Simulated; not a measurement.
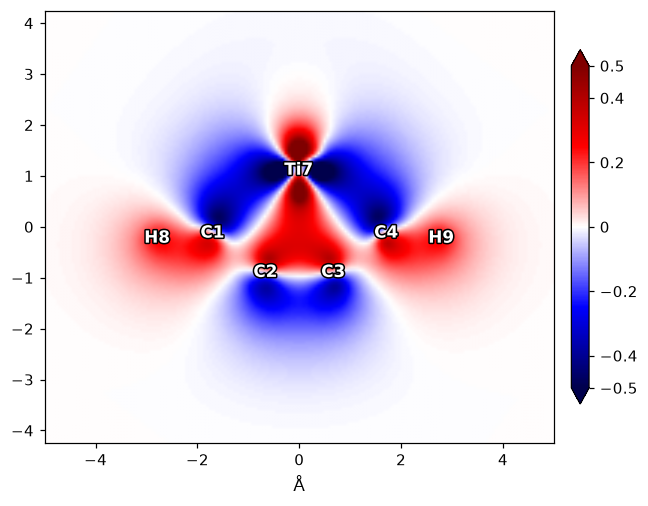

Figure 1: C₄H₂F₂Ti. The HOMO on the plane of atoms C3, C2 and Ti7 (values in Å⁻³ᐟ²; the overall sign is arbitrary).

Geometry: PBE0-D4/def2-SVP.

Computed with isolated molecule in a Gaussian basis; Kohn-Sham density functional theory, functional PBE0.

The calculation's input:

```
crystal:
  periodic: [false, false, false]
  atoms:
    - {symbol: C, position_ang: [1.367416, -1.077963, -0.310863]}
    - {symbol: C, position_ang: [1.363933, 0.138697, 0.133247]}
    - {symbol: C, position_ang: [0.568449, 1.156956, 0.456408]}
    - {symbol: C, position_ang: [-0.670289, 1.530313, 0.516913]}
    - {symbol: F, position_ang: [-1.293917, -0.444608, -1.825720]}
    - {symbol: F, position_ang: [-1.463620, -1.461795, 0.960609]}
    - {symbol: Ti, position_ang: [-0.640586, -0.449260, -0.203625]}
    - {symbol: H, position_ang: [2.094525, -1.851819, -0.548862]}
    - {symbol: H, position_ang: [-1.237512, 2.413278, 0.804692]}
basis:
  gaussian:
    orbitals: def2-SVPD
output: {forces: true, orbitals: {seedname: orbitals}}
hamiltonian:
  xc: {name: PBE0}
```

Run with:

```sh
dft run input.yaml --threads 2 --pin off --max-ram 5220MiB --events-out events.jsonl --progress --plain --runs-dir runs
```

Where does this orbital lie, and at what energy?

It lies mainly on Ti7 (about 35 %), C1 (about 15 %), C4 (about 15 %), C2 (about 10 %) and C3 (about 10 %). Its energy is −7.63 eV.

The run behind this (9 atoms in its input) took 7.8 s (wall time) on 2 threads of Intel Xeon Platinum 8488C (Sapphire Rapids). The host was shared, so the time is rough. The program was a development build.
